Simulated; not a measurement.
# Band structure of HfSeS

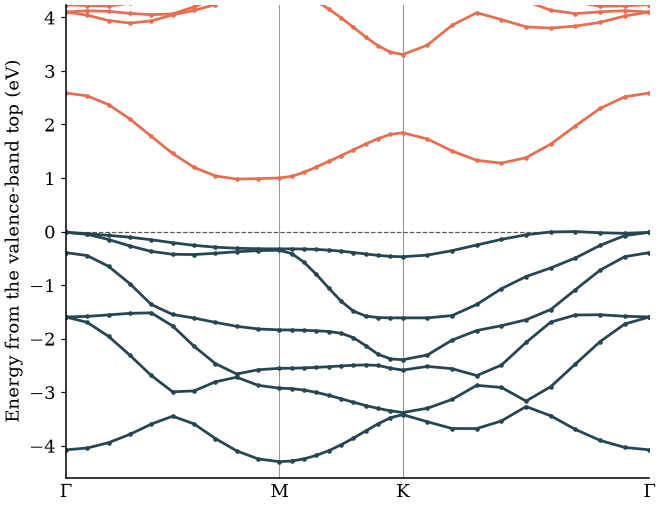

A single layer of HfSeS with a hexagonal cell, 3.2 Å from its lowest to its highest nuclei; a = 3.612 Å in the plane. The bands below were computed with PBE (a plane-wave cutoff of 420 eV and 6 × 6 × 1 k-points). Dots are the computed points. Zero is the top of the valence band.

Along this path the valence-band top lies between Γ and K (about 30 % of the way from Γ) and the conduction-band bottom between M and Γ (about 20 % of the way from M). That makes an indirect gap of 0.98 eV. Vertical transitions start at 1.29 eV, between M and Γ (about 20 % of the way from M). The top valence bands (6 of them) reach down to −4.3 eV. Gaps from PBE tend to fall short of measured ones, often by a third or more. Spin–orbit coupling is left out.

```
point  highest filled (eV)  lowest empty (eV)  difference (eV)
    Γ                −0.01               2.59             2.60
    M                −0.32               1.00             1.32
    K                −0.47               1.85             2.32
```

Cost of the run (SCF and bands, PBE, HfSeS, 3 atoms, k-mesh 6×6×1, cutoff 420 eV): 2.9 s of wall time on 8 threads of Arm Neoverse V1, shared host.
